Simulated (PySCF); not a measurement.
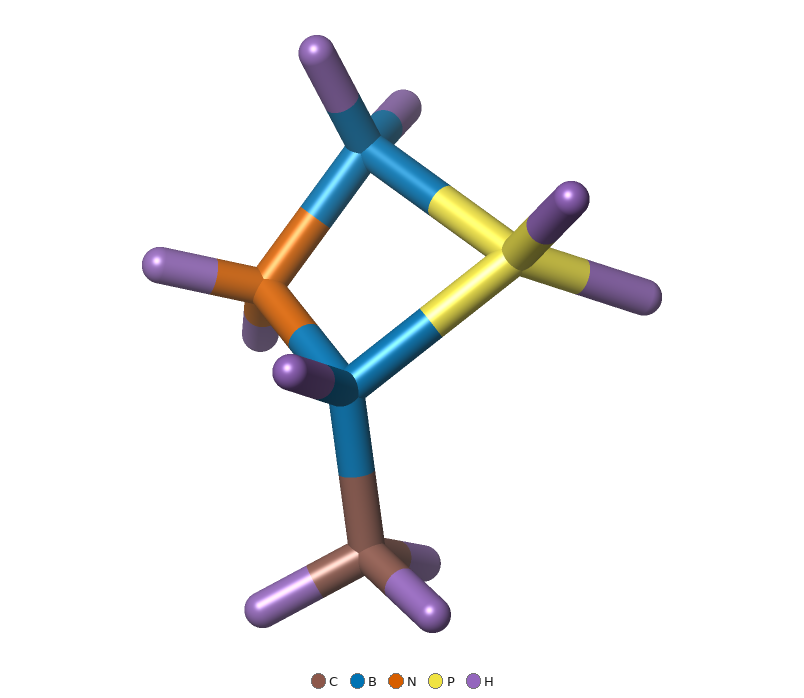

The geometry was computed by an optimisation with PBE0-D3(BJ)/def2-SVP. No frequency run is at hand to confirm it as a minimum. Method: WP04/pcSseg-1, gas phase (PySCF 2.14.0).

What is the LUMO energy (Kohn–Sham orbital)?

−1.24 eV.

Estimate the dipole moment.

0.87 D.

What is the HOMO energy (Kohn–Sham orbital)?

−8.30 eV.

Cost: the WP04/pcSseg-1 NMR shielding run behind this (15 atoms in its input) needed 18 s of wall time on one thread of Arm Neoverse V1, with a peak memory of 0.73 GiB. The host was shared with other jobs.
